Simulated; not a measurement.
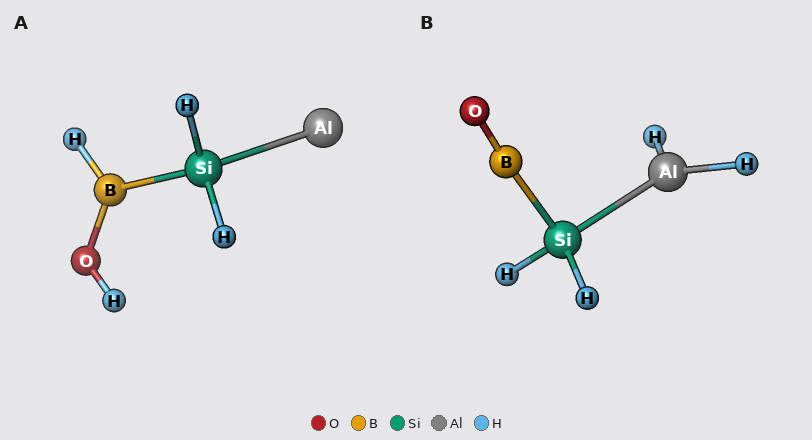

2 stationary structures of one formula. Geometries: PBE0-D4/def2-TZVP. Electronic energies: RHF-CCSD(T) (frozen core)/def2-TZVPP, without zero-point energy. No frequency run is at hand to confirm each as a minimum. Each is one conformer, not always the lowest.

Which is lowest in energy, and by how much?

B is lowest (Cs); A lies 91.4 kJ/mol above it (C1).

Give E(B) − E(A) in kJ/mol at these levels too: r2SCAN-D4/def2-TZVPP; PBE0-D4/def2-TZVP; PBE-D4/def2-TZVPP; ωB97M-V/def2-TZVPP; PBE0-D4/def2-TZVPP; B3LYP-D4/def2-TZVPP; RHF-CCSD(T) (frozen core)/def2-TZVPP.

```json
{"level": "r2SCAN-D4/def2-TZVPP", "E(B) − E(A) (kJ/mol)": "−98.3"}
{"level": "PBE0-D4/def2-TZVP", "E(B) − E(A) (kJ/mol)": "−79.6"}
{"level": "PBE-D4/def2-TZVPP", "E(B) − E(A) (kJ/mol)": "−76.8"}
{"level": "ωB97M-V/def2-TZVPP", "E(B) − E(A) (kJ/mol)": "−86.0"}
{"level": "PBE0-D4/def2-TZVPP", "E(B) − E(A) (kJ/mol)": "−75.9"}
{"level": "B3LYP-D4/def2-TZVPP", "E(B) − E(A) (kJ/mol)": "−87.2"}
{"level": "RHF-CCSD(T) (frozen core)/def2-TZVPP", "E(B) − E(A) (kJ/mol)": "−91.4"}
```

Time and hardware: 14 timed runs behind this (inputs of 8 atoms) needed 2.4 s to 2 min of wall time each (median 5.1 s), on 2 threads of Arm Neoverse V1. Among them: PBE-D4/def2-TZVPP (2 runs), 2.4 to 2.8 s each; PBE0-D4/def2-TZVP relaxation, 2 min. This isn't a like-for-like benchmark. The hosts were shared with other jobs. The program was a development build.
